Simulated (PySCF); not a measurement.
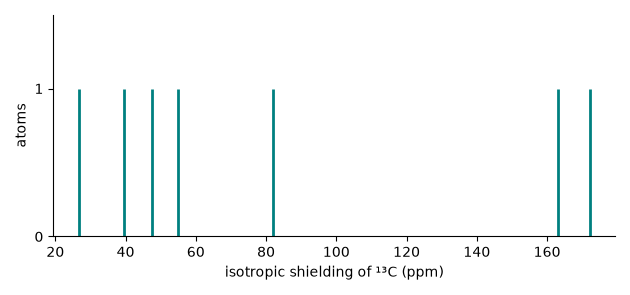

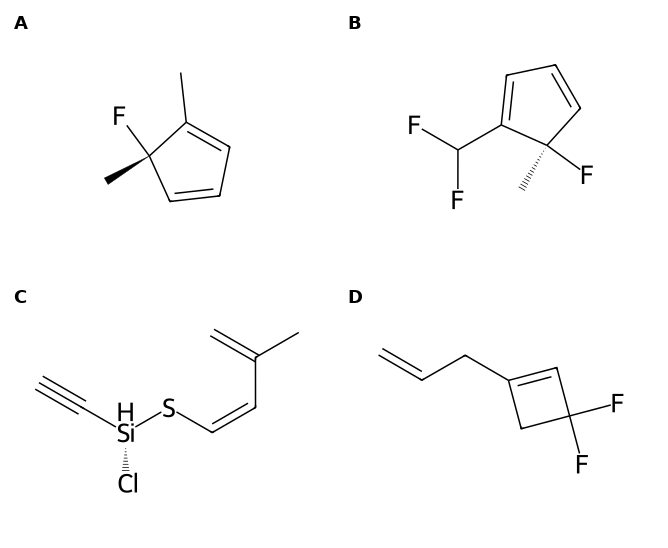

The sticks are computed shieldings of one of the molecules, for one fixed geometry (GFN2-xTB) with near-equal lines merged to their mean. Low shielding means a high chemical shift. Method: GIAO PBE0/pcSseg-1 NMR shielding, non-relativistic, gas phase (PySCF 2.14.0).

> Which molecule gives this pattern?

A, `CC1=CC=C[C@]1(C)F`. Its 7 C atoms give lines at 26.7, 39.4, 47.5, 54.9, 82.1, 163.2, 172.1 ppm.

The geometry is semi-empirical. Around Si such bond lengths and angles can be off by a tenth of an ångström or more and by several degrees, and values that hang on the shape move with them.

Time and hardware: 4 timed runs behind this (PBE0/pcSseg-1 NMR shielding; inputs of 17 to 19 atoms) took 26 to 63 s of wall time each, on one thread of Arm Neoverse V1 or Arm Neoverse V2. The hosts were shared with other jobs.
